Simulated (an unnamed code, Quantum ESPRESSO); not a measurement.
# honeycomb SnS, 2 layers, AB' stacking: response to a perpendicular field, part 3 of 6

Wanted: polarisability and gap of honeycomb SnS, 2 layers, AB' stacking against a perpendicular field.

Quantum ESPRESSO 7.5; plane-wave DFT, PBE, GBRV ultrasoft pseudopotentials; geometry and cross-check by the unnamed code with PAW datasets.

So far. Step 3 (Ground state: no field): The run needed 28 iterations to bring the estimated error under 1e-09 Ry; the largest force on any atom, held or free, is 0.09 eV/Å. Step 4 (Potential by pp.x): The vacuum is flat to 0.2 meV/Å, so its level is well defined. Inside the slab the curve depends on the local part of the pseudopotentials; only the vacuum level has a meaning of its own.

### 5. Bands along a path: no field

The density is frozen and the levels are solved along a path.

f0.bands.in reads:

```
&control
  prefix = 'f0.bands'
  outdir = './out'
  pseudo_dir = './pseudo'
  calculation = 'bands'
  tefield = .true.
  dipfield = .true.
/
&system
  ibrav = 0
  nat = 4
  ntyp = 2
  ecutwfc = 40
  ecutrho = 200
  occupations = 'smearing'
  smearing = 'fd'
  degauss = 0.004
  edir = 3
  emaxpos = 0.97
  eopreg = 0.04
  eamp = 0.0
  nbnd = 26
/
&electrons
  conv_thr = 1e-07
  mixing_beta = 0.4
  electron_maxstep = 120
  mixing_mode = 'local-TF'
/
ATOMIC_SPECIES
  S   32.0600  s_pbe_v1.4.uspp.F.UPF
  Sn  118.7100  sn_pbe_v1.4.uspp.F.UPF
CELL_PARAMETERS angstrom
  3.73292319772542 0.00000000000000 -0.00000000000000
  -1.86646159886271 3.23280631960645 -0.00000000000000
  -0.00000000000000 -0.00000000000000 23.22000000000000
ATOMIC_POSITIONS crystal
  S   0.666666666667 0.333333333333 0.372253343987
  Sn  0.333333333333 0.666666666667 0.435110463538
  S   0.666666666667 0.333333333333 0.564579380667
  Sn  -0.000000000000 -0.000000000000 0.628056811809
K_POINTS crystal_b
4
  0.0000000000 0.0000000000 0.0000000000 14
  0.5000000000 0.0000000000 0.0000000000 14
  0.3333333333 0.3333333333 0.0000000000 14
  0.0000000000 0.0000000000 0.0000000000 1
```

Launch:

```
$ cp -r out/f0.save out/f0.bands.save
$ cp out/f0.xml out/f0.bands.xml
$ OMP_NUM_THREADS=1 mpirun -n 4 pw.x -nk 4 -in f0.bands.in > f0.bands.out
```

What it wrote:

```text
[banner, memory and clock lines left out]
Program PWSCF v.7.5 starts

          URL

     Presently no symmetry can be used with electric field

     Atomic positions and unit cell read from directory:
     ./out/f0.bands.save/

     G-vector sticks info

     bravais-lattice index     =            0
     lattice parameter (alat)  =       7.0542  a.u.
     unit-cell volume          =    1890.9827 (a.u.)^3
     number of atoms/cell      =            4
     number of atomic types    =            2
     number of electrons       =        40.00
     number of Kohn-Sham states=           26
     kinetic-energy cutoff     =      40.0000  Ry
     charge density cutoff     =     200.0000  Ry
     Exchange-correlation=  SLA  PW   PBX  PBC
                           (   1   4   3   4   0   0   0)

     celldm(1)=   7.054202  celldm(2)=   0.000000  celldm(3)=   0.000000
     celldm(4)=   0.000000  celldm(5)=   0.000000  celldm(6)=   0.000000

     crystal axes: (cart. coord. in units of alat)
               a(1) = (   1.000000   0.000000  -0.000000 )
               a(2) = (  -0.500000   0.866025  -0.000000 )
               a(3) = (  -0.000000  -0.000000   6.220326 )

     reciprocal axes: (cart. coord. in units 2 pi/alat)
               b(1) = (  1.000000  0.577350  0.000000 )
               b(2) = (  0.000000  1.154701  0.000000 )
               b(3) = (  0.000000  0.000000  0.160763 )

     PseudoPot. # 1 for S  read from file:
     ./pseudo/s_pbe_v1.4.uspp.F.UPF
     Pseudo is Ultrasoft + core correction, Zval =  6.0
     Generated by new atomic code, or converted to UPF format
     Using radial grid of  907 points,  6 beta functions with:
                l(1) =   0
                l(2) =   0
                l(3) =   1
                l(4) =   1
                l(5) =   2
                l(6) =   2
     Q(r) pseudized with  8 coefficients,  rinner =    1.300   1.300   1.300
                                                       1.300   1.300

     PseudoPot. # 2 for Sn read from file:
     ./pseudo/sn_pbe_v1.4.uspp.F.UPF
     Pseudo is Ultrasoft + core correction, Zval = 14.0
     Generated by new atomic code, or converted to UPF format
     Using radial grid of  891 points,  6 beta functions with:
                l(1) =   0
                l(2) =   0
                l(3) =   1
                l(4) =   1
                l(5) =   2
                l(6) =   2
     Q(r) pseudized with  8 coefficients,  rinner =    1.350   1.350   1.350
                                                       1.350   1.350

     atomic species   valence    mass     pseudopotential
     S                 6.00    32.06000     S ( 1.00)
     Sn               14.00   118.71000     Sn( 1.00)

     No symmetry found

   Cartesian axes

     site n.     atom                  positions (alat units)
         1        S      tau(   1) = (   0.5000000   0.2886751   2.3155372  )
         2        Sn     tau(   2) = (  -0.0000000   0.5773503   2.7065290  )
         3        S      tau(   3) = (   0.5000000   0.2886751   3.5118679  )
         4        Sn     tau(   4) = (   0.0000000  -0.0000000   3.9067182  )

     number of k points=    43  Fermi-Dirac smearing, width (Ry)=  0.0040
                       cart. coord. in units 2pi/alat
        k(    1) = (   0.0000000   0.0000000   0.0000000), wk =   0.0465116
        k(    2) = (   0.0357143   0.0206197   0.0000000), wk =   0.0465116
        k(    3) = (   0.0714286   0.0412393   0.0000000), wk =   0.0465116
        k(    4) = (   0.1071429   0.0618590   0.0000000), wk =   0.0465116
        k(    5) = (   0.1428571   0.0824786   0.0000000), wk =   0.0465116
        k(    6) = (   0.1785714   0.1030983   0.0000000), wk =   0.0465116
        k(    7) = (   0.2142857   0.1237179   0.0000000), wk =   0.0465116
        k(    8) = (   0.2500000   0.1443376   0.0000000), wk =   0.0465116
        k(    9) = (   0.2857143   0.1649572   0.0000000), wk =   0.0465116
        k(   10) = (   0.3214286   0.1855769   0.0000000), wk =   0.0465116
        k(   11) = (   0.3571429   0.2061965   0.0000000), wk =   0.0465116
        k(   12) = (   0.3928571   0.2268162   0.0000000), wk =   0.0465116
        k(   13) = (   0.4285714   0.2474358   0.0000000), wk =   0.0465116
        k(   14) = (   0.4642857   0.2680555   0.0000000), wk =   0.0465116
        k(   15) = (   0.5000000   0.2886751   0.0000000), wk =   0.0465116
        k(   16) = (   0.4880952   0.3092948   0.0000000), wk =   0.0465116
        k(   17) = (   0.4761905   0.3299144   0.0000000), wk =   0.0465116
        k(   18) = (   0.4642857   0.3505341   0.0000000), wk =   0.0465116
        k(   19) = (   0.4523810   0.3711537   0.0000000), wk =   0.0465116
        k(   20) = (   0.4404762   0.3917734   0.0000000), wk =   0.0465116
        k(   21) = (   0.4285714   0.4123930   0.0000000), wk =   0.0465116
        k(   22) = (   0.4166667   0.4330127   0.0000000), wk =   0.0465116
        k(   23) = (   0.4047619   0.4536324   0.0000000), wk =   0.0465116
        k(   24) = (   0.3928571   0.4742520   0.0000000), wk =   0.0465116
        k(   25) = (   0.3809524   0.4948717   0.0000000), wk =   0.0465116
        k(   26) = (   0.3690476   0.5154913   0.0000000), wk =   0.0465116
        k(   27) = (   0.3571429   0.5361110   0.0000000), wk =   0.0465116
        k(   28) = (   0.3452381   0.5567306   0.0000000), wk =   0.0465116
        k(   29) = (   0.3333333   0.5773503   0.0000000), wk =   0.0465116
        k(   30) = (   0.3095238   0.5361110   0.0000000), wk =   0.0465116
        k(   31) = (   0.2857143   0.4948717   0.0000000), wk =   0.0465116
        k(   32) = (   0.2619048   0.4536324   0.0000000), wk =   0.0465116
        k(   33) = (   0.2380952   0.4123930   0.0000000), wk =   0.0465116
        k(   34) = (   0.2142857   0.3711537   0.0000000), wk =   0.0465116
        k(   35) = (   0.1904762   0.3299144   0.0000000), wk =   0.0465116
        k(   36) = (   0.1666667   0.2886751   0.0000000), wk =   0.0465116
        k(   37) = (   0.1428571   0.2474358   0.0000000), wk =   0.0465116
        k(   38) = (   0.1190476   0.2061965   0.0000000), wk =   0.0465116
        k(   39) = (   0.0952381   0.1649572   0.0000000), wk =   0.0465116
        k(   40) = (   0.0714286   0.1237179   0.0000000), wk =   0.0465116
        k(   41) = (   0.0476190   0.0824786   0.0000000), wk =   0.0465116
        k(   42) = (   0.0238095   0.0412393   0.0000000), wk =   0.0465116
        k(   43) = (   0.0000000   0.0000000   0.0000000), wk =   0.0465116

     Dense  grid:    90185 G-vectors     FFT dimensions: (  32,  32, 200)

     Smooth grid:    64599 G-vectors     FFT dimensions: (  30,  30, 180)

[...]
k = 0.4643 0.3505 0.0000 (  8124 PWs)   bands (ev):

   -22.2787 -22.1994 -22.1901 -22.1608 -22.1183 -21.3734 -21.2935 -21.2854
   -21.2557 -21.2143 -13.3332 -12.3538  -8.1010  -7.1633  -4.7688  -3.8555
    -3.4757  -2.7820  -2.6468  -1.4032   0.2615   1.5846   2.3846   3.0208
     3.8298   4.2530

          k = 0.4524 0.3712 0.0000 (  8104 PWs)   bands (ev):

   -22.2768 -22.2012 -22.1892 -22.1617 -22.1184 -21.3716 -21.2952 -21.2845
   -21.2566 -21.2144 -13.3202 -12.3406  -8.0850  -7.1501  -4.7675  -3.9814
    -3.4871  -2.8677  -2.6357  -1.3899   0.3346   1.6241   2.4775   2.9127
     3.9483   4.0975

          k = 0.4405 0.3918 0.0000 (  8107 PWs)   bands (ev):

   -22.2745 -22.2031 -22.1882 -22.1627 -22.1185 -21.3693 -21.2971 -21.2835
   -21.2576 -21.2144 -13.3042 -12.3245  -8.0657  -7.1343  -4.7751  -4.1067
    -3.5273  -2.9508  -2.6112  -1.3794   0.4100   1.6305   2.6002   2.8227
     3.9328   4.0880

          k = 0.4286 0.4124 0.0000 (  8093 PWs)   bands (ev):

   -22.2719 -22.2053 -22.1872 -22.1639 -22.1185 -21.3667 -21.2993 -21.2824
   -21.2588 -21.2145 -13.2858 -12.3058  -8.0438  -7.1168  -4.8017  -4.2143
    -3.6046  -3.0055  -2.5816  -1.3740   0.4794   1.5999   2.7212   2.7656
     3.8150   4.2156

          k = 0.4167 0.4330 0.0000 (  8105 PWs)   bands (ev):

   -22.2690 -22.2076 -22.1860 -22.1652 -22.1186 -21.3639 -21.3015 -21.2813
   -21.2602 -21.2146 -13.2656 -12.2854  -8.0206  -7.0989  -4.8570  -4.2879
    -3.7138  -3.0266  -2.5496  -1.3757   0.5361   1.5460   2.6306   2.9213
     3.7433   4.3439

          k = 0.4048 0.4536 0.0000 (  8117 PWs)   bands (ev):

   -22.2661 -22.2100 -22.1848 -22.1667 -22.1186 -21.3610 -21.3038 -21.2801
   -21.2617 -21.2147 -13.2445 -12.2641  -7.9973  -7.0816  -4.9404  -4.3232
    -3.8381  -3.0229  -2.5171  -1.3857   0.5754   1.4892   2.5044   3.0916
     3.7222   4.4598

          k = 0.3929 0.4743 0.0000 (  8109 PWs)   bands (ev):

   -22.2632 -22.2123 -22.1835 -22.1682 -22.1187 -21.3582 -21.3061 -21.2787
   -21.2632 -21.2147 -13.2234 -12.2427  -7.9754  -7.0662  -5.0382  -4.3306
    -3.9608  -3.0049  -2.4858  -1.4043   0.5960   1.4447   2.3618   3.2534
     3.7384   4.5506

          k = 0.3810 0.4949 0.0000 (  8101 PWs)   bands (ev):

   -22.2605 -22.2144 -22.1822 -22.1698 -22.1187 -21.3555 -21.3081 -21.2774
   -21.2649 -21.2148 -13.2035 -12.2225  -7.9564  -7.0538  -5.1344  -4.3260
    -4.0672  -2.9802  -2.4577  -1.4303   0.6009   1.4181   2.2196   3.3972
     3.7732   4.6083

          k = 0.3690 0.5155 0.0000 (  8101 PWs)   bands (ev):

   -22.2582 -22.2162 -22.1808 -22.1714 -22.1187 -21.3533 -21.3099 -21.2759
   -21.2665 -21.2148 -13.1857 -12.2046  -7.9416  -7.0449  -5.2177  -4.3263
    -4.1423  -2.9542  -2.4348  -1.4602   0.5969   1.4055   2.0947   3.5182
     3.8085   4.6347

          k = 0.3571 0.5361 0.0000 (  8119 PWs)   bands (ev):

   -22.2564 -22.2176 -22.1794 -22.1730 -22.1187 -21.3516 -21.3112 -21.2745
   -21.2682 -21.2148 -13.1715 -12.1902  -7.9316  -7.0398  -5.2808  -4.3444
    -4.1747  -2.9313  -2.4190  -1.4886   0.5905   1.3988   2.0006   3.6152
     3.8296   4.6403

          k = 0.3452 0.5567 0.0000 (  8131 PWs)   bands (ev):

   -22.2553 -22.2185 -22.1781 -22.1745 -22.1187 -21.3506 -21.3120 -21.2731
   -21.2697 -21.2148 -13.1621 -12.1806  -7.9265  -7.0377  -5.3199  -4.3684
    -4.1785  -2.9152  -2.4108  -1.5094   0.5858   1.3925   1.9457   3.6870
     3.8289   4.6379

          k = 0.3333 0.5774 0.0000 (  8127 PWs)   bands (ev):

   -22.2550 -22.2187 -22.1773 -22.1753 -22.1187 -21.3502 -21.3123 -21.2721
   -21.2707 -21.2148 -13.1586 -12.1771  -7.9252  -7.0373  -5.3330  -4.3786
    -4.1767  -2.9093  -2.4089  -1.5170   0.5841   1.3887   1.9290   3.7192
     3.8194   4.6363

          k = 0.3095 0.5361 0.0000 (  8129 PWs)   bands (ev):

   -22.2561 -22.2179 -22.1792 -22.1732 -22.1188 -21.3513 -21.3115 -21.2742
   -21.2684 -21.2148 -13.1744 -12.1931  -7.9254  -7.0347  -5.2817  -4.3377
    -4.1924  -2.9365  -2.4063  -1.4853   0.5922   1.4192   1.9761   3.6119
     3.8541   4.6399

          k = 0.2857 0.4949 0.0000 (  8121 PWs)   bands (ev):

   -22.2586 -22.2165 -22.1811 -22.1706 -22.1192 -21.3536 -21.3101 -21.2763
   -21.2657 -21.2152 -13.2256 -12.2449  -7.9117  -7.0161  -5.1362  -4.3268
    -4.1426  -3.0188  -2.3735  -1.4012   0.6263   1.5225   2.0814   3.4315
     3.8682   4.6361

          k = 0.2619 0.4536 0.0000 (  8101 PWs)   bands (ev):

   -22.2611 -22.2154 -22.1824 -22.1681 -22.1202 -21.3561 -21.3091 -21.2776
   -21.2633 -21.2162 -13.3143 -12.3346  -7.8676  -6.9702  -4.9152  -4.4409
    -3.9328  -3.1421  -2.2988  -1.2894   0.6994   1.6802   2.2207   3.2536
     3.8520   4.6091

          k = 0.2381 0.4124 0.0000 (  8075 PWs)   bands (ev):

   -22.2631 -22.2154 -22.1826 -22.1658 -22.1220 -21.3579 -21.3092 -21.2779
   -21.2610 -21.2180 -13.4369 -12.4586  -7.7903  -6.8957  -4.6489  -4.5535
    -3.6587  -3.2776  -2.2038  -1.1700   0.8119   1.8673   2.3786   3.1123
     3.8246   4.5525

          k = 0.2143 0.3712 0.0000 (  8085 PWs)   bands (ev):

   -22.2643 -22.2168 -22.1817 -22.1637 -22.1250 -21.3589 -21.3106 -21.2770
   -21.2589 -21.2210 -13.5854 -12.6085  -7.6937  -6.8025  -4.6504  -4.3158
    -3.4154  -3.3245  -2.1222  -1.0512   0.9562   2.0670   2.5146   3.0517
     3.7974   4.4707

          k = 0.1905 0.3299 0.0000 (  8079 PWs)   bands (ev):

   -22.2644 -22.2197 -22.1797 -22.1617 -22.1288 -21.3589 -21.3135 -21.2750
   -21.2570 -21.2249 -13.7493 -12.7738  -7.6043  -6.7054  -4.6433  -3.9851
    -3.4616  -3.0097  -2.0812  -0.9327   1.1222   2.2460   2.6140   3.0769
     3.7949   4.3792

          k = 0.1667 0.2887 0.0000 (  8053 PWs)   bands (ev):

   -22.2637 -22.2239 -22.1765 -22.1599 -22.1335 -21.3580 -21.3176 -21.2719
   -21.2552 -21.2295 -13.9178 -12.9435  -7.5506  -6.6161  -4.5351  -3.6547
    -3.4340  -2.6832  -2.0897  -0.8177   1.2963   2.3569   2.7654   3.0786
     3.8646   4.2861

          k = 0.1429 0.2474 0.0000 (  8061 PWs)   bands (ev):

   -22.2624 -22.2291 -22.1726 -22.1583 -22.1385 -21.3565 -21.3228 -21.2681
   -21.2537 -21.2346 -14.0810 -13.1078  -7.5461  -6.5441  -4.3279  -3.3448
    -3.2985  -2.3762  -2.1379  -0.7184   1.4593   2.4314   2.9234   3.0783
     3.9278   4.2138

          k = 0.1190 0.2062 0.0000 (  8041 PWs)   bands (ev):

   -22.2607 -22.2349 -22.1683 -22.1569 -22.1435 -21.3546 -21.3286 -21.2638
   -21.2523 -21.2396 -14.2310 -13.2587  -7.5823  -6.4981  -4.0378  -3.0757
    -3.0518  -2.2068  -2.1050  -0.6500   1.5763   2.4804   2.9903   3.2289
     3.8326   4.0689

          k = 0.0952 0.1650 0.0000 (  8033 PWs)   bands (ev):

   -22.2588 -22.2408 -22.1640 -22.1557 -22.1480 -21.3526 -21.3344 -21.2596
   -21.2512 -21.2442 -14.3613 -13.3898  -7.6399  -6.4799  -3.6873  -2.8476
    -2.7352  -2.2722  -1.8813  -0.6222   1.5741   2.5323   3.1108   3.3747
     3.7047   3.8791

          k = 0.0714 0.1237 0.0000 (  8017 PWs)   bands (ev):

   -22.2570 -22.2462 -22.1602 -22.1548 -22.1517 -21.3508 -21.3398 -21.2558
   -21.2503 -21.2478 -14.4671 -13.4962  -7.7005  -6.4820  -3.3082  -2.6754
    -2.4643  -2.2345  -1.7103  -0.6359   1.4141   2.6239   3.1472   3.4649
     3.6486   3.8395

          k = 0.0476 0.0825 0.0000 (  8009 PWs)   bands (ev):

   -22.2556 -22.2505 -22.1575 -22.1543 -22.1540 -21.3492 -21.3441 -21.2534
   -21.2501 -21.2495 -14.5450 -13.5745  -7.7514  -6.4932  -2.9481  -2.5568
    -2.4538  -1.9213  -1.5920  -0.6854   1.1712   2.5818   3.2488   3.4118
     3.5779   4.0997

          k = 0.0238 0.0412 0.0000 (  8037 PWs)   bands (ev):

   -22.2546 -22.2533 -22.1573 -22.1541 -22.1538 -21.3483 -21.3469 -21.2536
   -21.2496 -21.2492 -14.5927 -13.6223  -7.7848  -6.5039  -2.6805  -2.4880
    -2.4718  -1.6254  -1.5231  -0.7541   0.9524   2.4434   3.3401   3.4309
     3.5308   4.3666

          k = 0.0000 0.0000 0.0000 (  8027 PWs)   bands (ev):

   -22.2543 -22.2543 -22.1576 -22.1537 -22.1537 -21.3479 -21.3479 -21.2540
   -21.2491 -21.2491 -14.6087 -13.6384  -7.7963  -6.5082  -2.5904  -2.4655
    -2.4655  -1.5006  -1.5006  -0.7931   0.8622   2.3789   3.3126   3.5141
     3.5141   4.4784

     XML data file, pseudopotentials, collected wavefunctions

[key lines of the parts left out:]
Dipole field          0.0017 Ry au,
```

This step gave:

```
valence top, on the run's zero       : -0.6222 eV
conduction bottom, on the run's zero : 0.1439 eV
gap by band count                    : 0.7661 eV
```

Band numbers count within the set of bands kept for display. Electronic bands along the path, in eV, zero at the highest filled level of the SCF mesh; v1 is the highest filled band, c1 the lowest empty one:

```csv
point,v4,v3,v2,v1,c1,c2,c3,c4
Γ,-1.84,-0.88,-0.88,-0.17,1.49,3.00,3.94,4.14
M,-2.90,-2.11,-1.93,-0.81,0.77,2.10,2.89,3.96
K,-3.55,-2.28,-1.78,-0.89,1.21,2.01,2.55,4.34
Γ,-1.84,-0.88,-0.88,-0.17,1.49,3.00,3.94,4.14
```

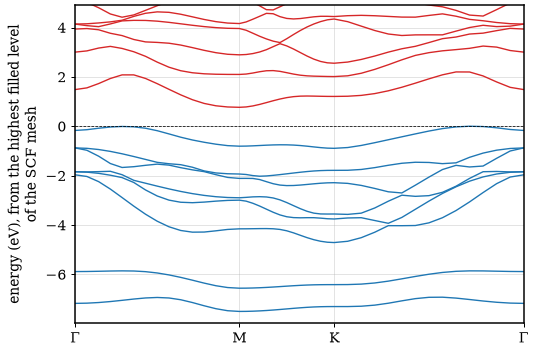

Electronic bands along the path; lines of filled and empty bands in two colours.

Along this path the valence top lies between K and Γ and the conduction bottom at M.

### 6. SCF with pw.x: field 0.1 V/Å

eamp is the field in Hartree atomic units (1 a.u. = 51.42 V/Å). With dipfield on, it is the field in the vacuum beside an isolated sheet. The run starts from the density of the one before.

f1.in reads:

```
&control
  prefix = 'f1'
  outdir = './out'
  pseudo_dir = './pseudo'
  calculation = 'scf'
  tprnfor = .true.
  tefield = .true.
  dipfield = .true.
/
&system
  ibrav = 0
  nat = 4
  ntyp = 2
  ecutwfc = 40
  ecutrho = 200
  occupations = 'smearing'
  smearing = 'fd'
  degauss = 0.004
  edir = 3
  emaxpos = 0.97
  eopreg = 0.04
  eamp = 0.00194469
/
&electrons
  conv_thr = 1e-09
  mixing_beta = 0.4
  electron_maxstep = 120
  mixing_mode = 'plain'
  startingpot = 'file'
/
ATOMIC_SPECIES
  S   32.0600  s_pbe_v1.4.uspp.F.UPF
  Sn  118.7100  sn_pbe_v1.4.uspp.F.UPF
CELL_PARAMETERS angstrom
  3.73292319772542 0.00000000000000 -0.00000000000000
  -1.86646159886271 3.23280631960645 -0.00000000000000
  -0.00000000000000 -0.00000000000000 23.22000000000000
ATOMIC_POSITIONS crystal
  S   0.666666666667 0.333333333333 0.372253343987
  Sn  0.333333333333 0.666666666667 0.435110463538
  S   0.666666666667 0.333333333333 0.564579380667
  Sn  -0.000000000000 -0.000000000000 0.628056811809
K_POINTS automatic
  12 12 1 0 0 0
```

Launch:

```
$ cp -r out/f0.save out/f1.save
$ OMP_NUM_THREADS=1 mpirun -n 4 pw.x -nk 4 -in f1.in > f1.out
```

What it wrote:

```text
[banner, memory and clock lines left out]
Program PWSCF v.7.5 starts
[...]
number of electrons       =        40.00
     number of Kohn-Sham states=           24
     kinetic-energy cutoff     =      40.0000  Ry
     charge density cutoff     =     200.0000  Ry
[...]
number of k points=    74  Fermi-Dirac smearing, width (Ry)=  0.0040
[...]
Dense  grid:    90185 G-vectors     FFT dimensions: (  32,  32, 200)
[...]
The initial density is read from file :
[...]
negative rho (up, down):  5.280E-05 0.000E+00
[...]
Starting wfcs are   26 randomized atomic wfcs
[...]
negative rho (up, down):  5.289E-05 0.000E+00
[...]
estimated scf accuracy    <       0.01353085 Ry
[...]
negative rho (up, down):  5.247E-05 0.000E+00
[...]
estimated scf accuracy    <       0.26069203 Ry
[...]
negative rho (up, down):  5.255E-05 0.000E+00
[...]
estimated scf accuracy    <       0.00107422 Ry
[...]
negative rho (up, down):  5.273E-05 0.000E+00
[...]
estimated scf accuracy    <       0.00065658 Ry
[...]
negative rho (up, down):  5.286E-05 0.000E+00
[...]
estimated scf accuracy    <       0.00019483 Ry
[...]
negative rho (up, down):  5.298E-05 0.000E+00
[...]
estimated scf accuracy    <       0.00006414 Ry
[...]
negative rho (up, down):  5.310E-05 0.000E+00
[...]
estimated scf accuracy    <       0.00001478 Ry
[...]
negative rho (up, down):  5.316E-05 0.000E+00
[...]
estimated scf accuracy    <       0.00000522 Ry
[...]
negative rho (up, down):  5.317E-05 0.000E+00
[...]
estimated scf accuracy    <       0.00000002 Ry
[...]
negative rho (up, down):  5.318E-05 0.000E+00
[...]
estimated scf accuracy    <       0.00000003 Ry
[...]
negative rho (up, down):  5.318E-05 0.000E+00
[...]
estimated scf accuracy    <          8.1E-09 Ry
[...]
negative rho (up, down):  5.318E-05 0.000E+00
[...]
Computed dipole along edir(3) :
        Dipole                0.3562 Ry au,          0.9053 Debye
        Dipole field          0.0024 Ry au,
        E field amplitude [Ha a.u.]:  1.9447E-03
        Potential amp.       -0.0356 Ry
        Total length         42.1243 bohr
[...]
the Fermi energy is    -0.1681 ev
!    total energy              =    -366.76892421 Ry
     estimated scf accuracy    <          9.7E-10 Ry
     smearing contrib. (-TS)   =      -0.00000559 Ry
     internal energy E=F+TS    =    -366.76891862 Ry
[...]
one-electron contribution =   -1565.12680928 Ry
     hartree contribution      =     794.86421232 Ry
     xc contribution           =    -102.78688217 Ry
     ewald contribution        =     506.28110278 Ry
     electric field correction =      -0.00054227 Ry
     convergence has been achieved in  12 iterations
     negative rho (up, down):  5.318E-05 0.000E+00
[...]
Total force =     0.005545     Total SCF correction =     0.000072
[...]
```

This step gave:

* free energy: -4990.1454 eV
* Fermi energy: -0.1681 eV
* dipole along the normal: 0.1885 e·Å
* valence top, on the run's zero: -0.6054 eV
* conduction bottom, on the run's zero: 0.1987 eV
* gap by band count: 0.8042 eV

The dipole goes from 0.1348 to 0.1885 e Å, 0.5363 e Å per V/Å.

(Continued in part 4 of 6.)

[Logs are printed without paths, hosts, clocks, repeated set-up lines and the standing remarks that a program may print on its own settings, such as how far it seeks lower states.]

[Hosts, paths, dates, database ids (printed as entryN), source tags and the programs' standing remarks are cut or masked in the printed files.]

[Maps of the electrostatic potential energy from the unnamed code leave out the sawtooth potential of an applied field or a dipole correction, so their vacuum need not be flat; planar profiles and work functions include it.]
